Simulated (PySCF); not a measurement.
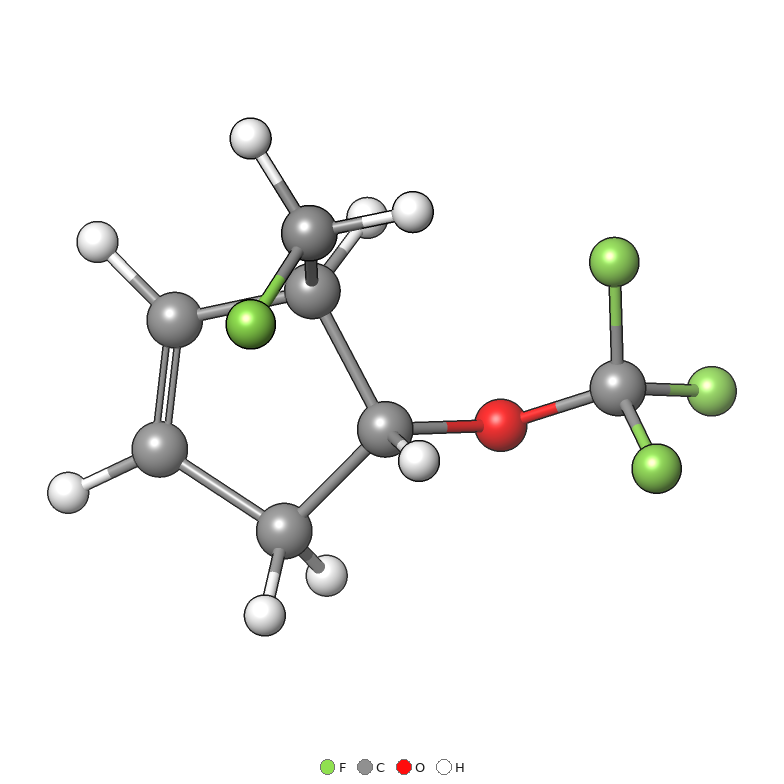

The geometry was computed by an optimisation with PBE0-D3(BJ)/def2-SVP. No frequency run is at hand to confirm it as a minimum.

Identify the structure.

Formula C₇H₈F₄O. As SMILES it reads `FC[C@@H]1C=CC[C@H]1OC(F)(F)F`. Independent rings (smallest set): 1 of 5 members. Among its groups: ether, alkene, C–F bond. The point group is C1. Coordination: 5 C tetrahedral; 2 C trigonal planar; 1 O bent.

More results for the same structure follow; atom numbers are the same in all pictures, views and colours differ.

### Geometry

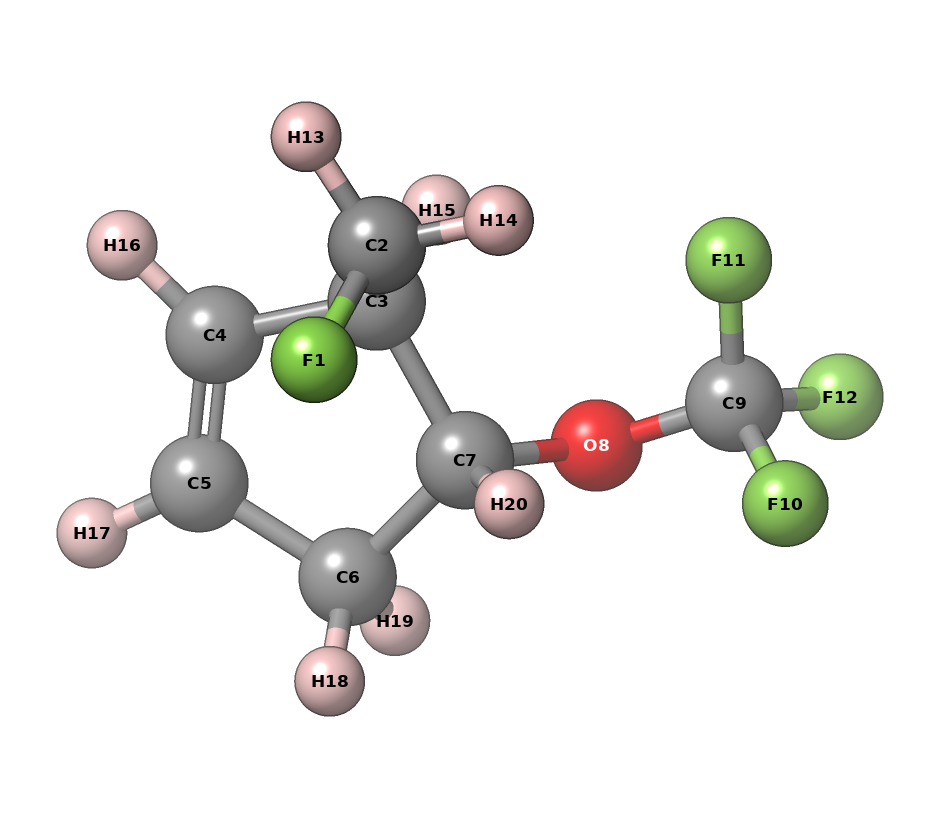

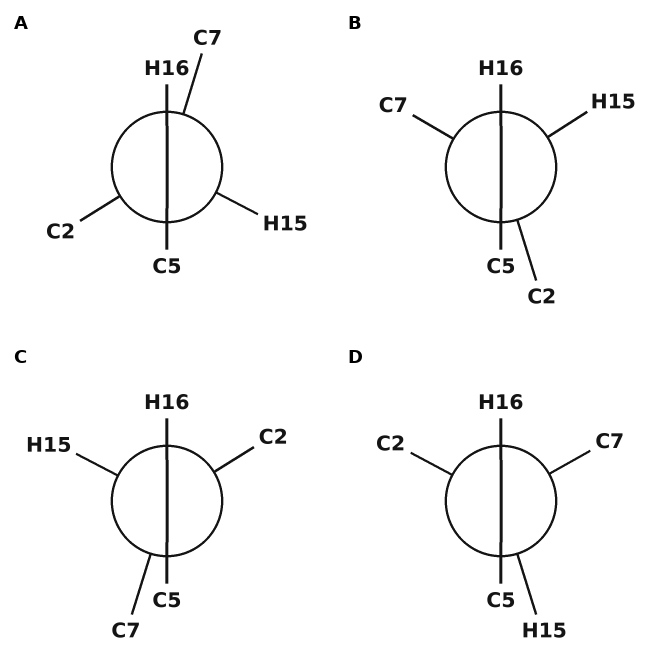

Depth is shown by fading: the farther an atom, the more it takes the colour of the background. Bonds that would overlap in a projection are set slightly apart. No frequency run is at hand to confirm it as a minimum.

Question: Which Newman projection shows the view along C4–C3, with C4 in front?

Answer: C. The torsion angle C5–C4–C3–C2 is −122°, anticlinal.

### Electronic properties

No frequency run is at hand to confirm it as a minimum. Method: PBE0/pcSseg-1 in chloroform (IEF-PCM) (PySCF 2.14.0).

What does the calculation give?

- dipole moment: 2.02 D
- HOMO energy (Kohn–Sham orbital): −7.29 eV
- LUMO energy (Kohn–Sham orbital): 0.31 eV
- HOMO–LUMO gap: 7.60 eV

### NMR shielding

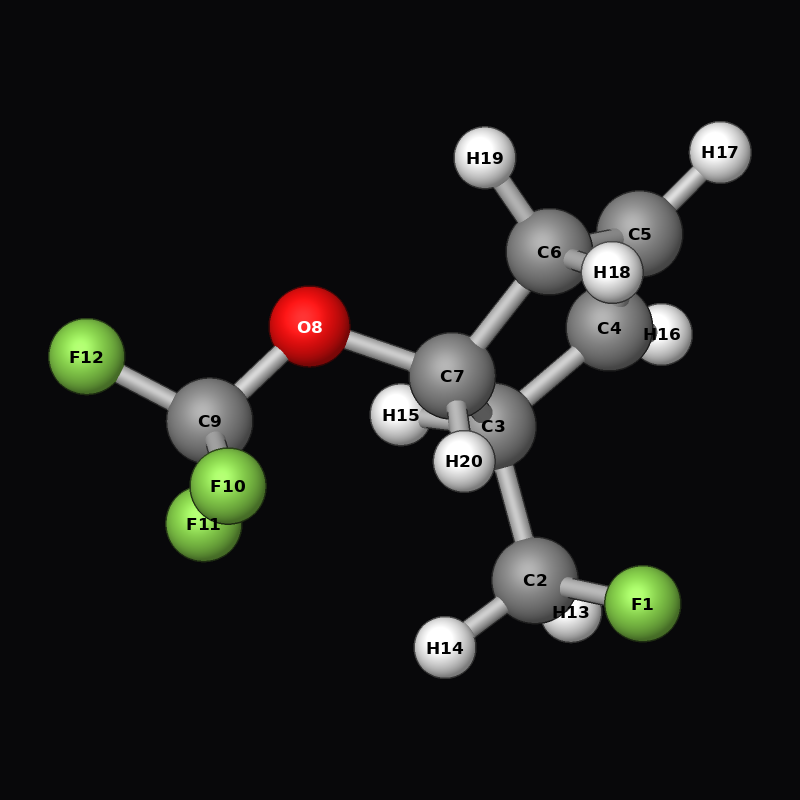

No frequency run is at hand to confirm it as a minimum. Level of theory: GIAO PBE0/pcSseg-1 NMR shielding, non-relativistic, IEF-PCM cyclohexane (PySCF 2.14.0). Principal shieldings σ11 ≤ σ22 ≤ σ33, span Ω = σ33 − σ11, skew κ = 3(σiso − σ22)/Ω.

Give the shielding tensors of the F atoms.

| atom | σ11 | σ22 | σ33 | σiso | Ω | κ |
| --- | --- | --- | --- | --- | --- | --- |
| F1 | 400.7 | 422.5 | 460.6 | 427.9 | 59.9 | 0.27 |
| F10 | 171.9 | 231.0 | 365.0 | 256.0 | 193.1 | 0.39 |
| F11 | 167.4 | 209.4 | 351.7 | 242.8 | 184.3 | 0.54 |
| F12 | 185.7 | 215.0 | 352.5 | 251.1 | 166.8 | 0.65 |

Shieldings and span in ppm.

### Charges

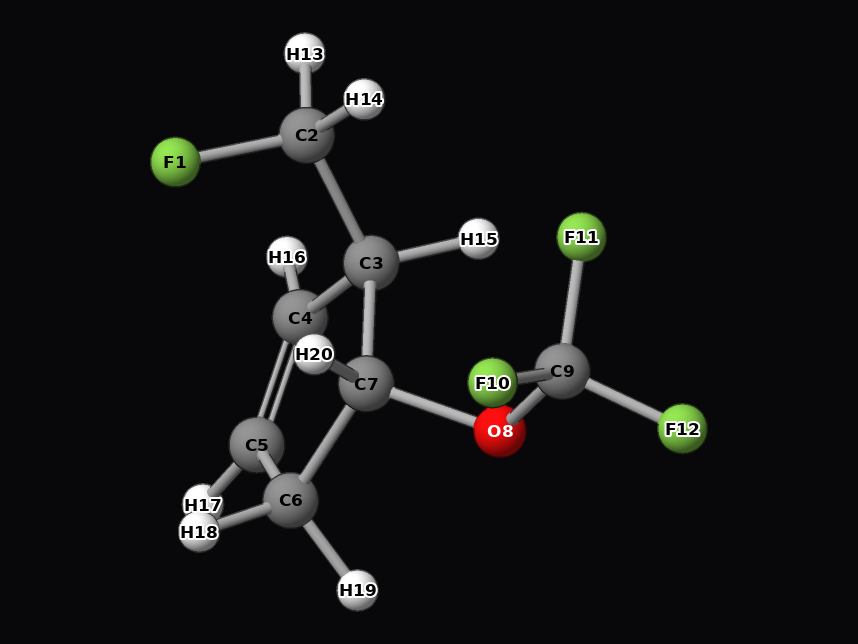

The questions are on IAO charges. No frequency run is at hand to confirm it as a minimum. Properties computed with PBE0/pcSseg-1 in chloroform (IEF-PCM) (PySCF 2.14.0).

Question: Which atom carries the highest charge (most positive or least negative)?

Answer: C9 (0.95 e).

Question: And the lowest?

Answer: O8 (−0.37 e).

Give the IAO charges atom by atom.

```
atom  value (e)
  F1      −0.34
  C2       0.04
  C3      −0.15
  C4      −0.17
  C5      −0.15
  C6      −0.27
  C7       0.08
  O8      −0.37
  C9       0.95
 F10      −0.29
 F11      −0.30
 F12      −0.27
 H13       0.15
 H14       0.14
 H15       0.16
 H16       0.16
 H17       0.16
 H18       0.16
 H19       0.16
 H20       0.15
```

Wall times with 20 atoms in the input: PBE0/pcSseg-1 NMR shielding (2 runs), 80 s to 1.8 min each; PBE0-D3(BJ)/def2-SVP geometry optimisation, 5.3 min. They ran on one thread (processor not recorded). Each time covers all that its run computed.
